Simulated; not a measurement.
# S2F2 (Thio-thionyl fluoride) at BLYP/STO-3G

Aim: the electronic atomisation energy of S2F2 (Thio-thionyl fluoride) at BLYP/STO-3G, from 3 runs. 

Program for the calculation: unnamed code.

### Step 1. Starting point

S2F2: 4 atoms, total charge 0, spin state singlet. As SMILES, `FS(F)=S`. The shape is that of a PBE0-D4/def2-TZVP optimisation.

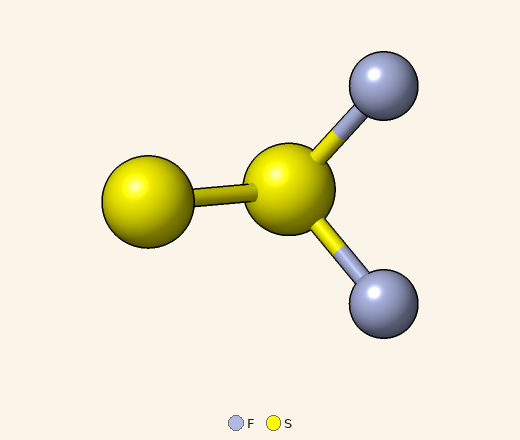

Viewed from a chosen angle; fluorine light blue, sulfur yellow.

### Step 2. A single-point energy at BLYP/STO-3G

Input file molecule.yaml:

```yaml
crystal:
  periodic: [false, false, false]
  atoms:
    - {symbol: F, position_ang: [0.734930, 0.336790, 1.199050]}
    - {symbol: S, position_ang: [-0.480890, -0.090070, 0.240730]}
    - {symbol: F, position_ang: [0.313460, -1.382440, -0.286190]}
    - {symbol: S, position_ang: [-0.567510, 1.135710, -1.153590]}
basis:
  gaussian: {orbitals: STO-3G}
hamiltonian: {xc: {name: BLYP}}
accuracy: high
```

The run is started by

```
$ dft run molecule.yaml --threads 1 --pin off --max-ram 3480MiB --events-out events.jsonl --progress --plain --runs-dir runs
```

Standard output:

```text
Warning: RAYON_NUM_THREADS=1 ignored (pool sized by the plan → 1); use --threads N
Functional definition: BLYP
  name "BLYP"
  parameter beta = 0.0042
  parameter a = 0.04918
  parameter b = 0.132
  parameter c = 0.2533
  parameter d = 0.349
  exchange = b88_x(beta = beta)
  correlation = lyp_c(a = a, b = b, c = c, d = d)
536 factors; integrals over basis functions are off by at most 2.7e-8 eV
mean field evaluation 1: about -26771.3502 eV, gradient 3.7e1 eV
mean field evaluation 2: about -26701.7122 eV, gradient 1.3e2 eV
mean field evaluation 4: about -26777.0584 eV, gradient 6.0e0 eV
mean field evaluation 8: about -26777.1935 eV, gradient 2.5e-1 eV
mean field evaluation 16: about -26777.1938 eV, gradient 6.5e-6 eV
mean field -26777.19377811 eV, -984.0437211118 hartree, gradient 5.9e-8 eV, S^2 0.000000; 0 other end points of the search recorded, 0 dependent functions left out
reference -26777.19380701 eV, -984.0437221737 hartree; 25, 25 occupied and 3, 3 virtual orbitals, 536 factors
Total energy: -26777.19380701 eV, -984.0437221737 hartree
```

It took 1.6 s on 1 thread of Arm Neoverse V1, shared host; peak memory 0.1 GiB.

### Step 3. The F atom at the same level

Input file in.yaml:

```yaml
crystal:
  periodic: [false, false, false]
  atoms:
    - symbol: F
      position_ang: [0.000000, 0.000000, 0.000000]
basis:
  gaussian:
    orbitals: STO-3G
magnetization:
  spin_polarized: true
  initial_magnetization: 1
hamiltonian:
  xc: {name: BLYP}
accuracy: high
```

Run the same way, it converges to -98.23564 Eh (log not shown).

### Step 4. The S atom, same level

Input file molecule.yaml:

```yaml
crystal:
  periodic: [false, false, false]
  atoms:
    - symbol: S
      position_ang: [0.000000, 0.000000, 0.000000]
basis:
  gaussian:
    orbitals: STO-3G
magnetization:
  spin_polarized: true
  initial_magnetization: 2
accuracy: high
hamiltonian:
  xc: {name: BLYP}
```

Run the same way, it converges to -393.62799 Eh (log not shown).

### Step 5. Outcome

Level: BLYP/STO-3G.

```
                     quantity          value
       molecule: total energy  -984.04372 Eh
         F atom: total energy   -98.23564 Eh
                 F atom: ⟨S²⟩          0.750
         S atom: total energy  -393.62799 Eh
                 S atom: ⟨S²⟩          2.000
electronic atomisation energy       8.611 eV
```

Taking the molecule apart into free atoms costs 8.61 eV (831 kJ/mol), before zero-point energy and without spin-orbit coupling. In a minimal basis such a difference can be off by several eV, whatever the method.
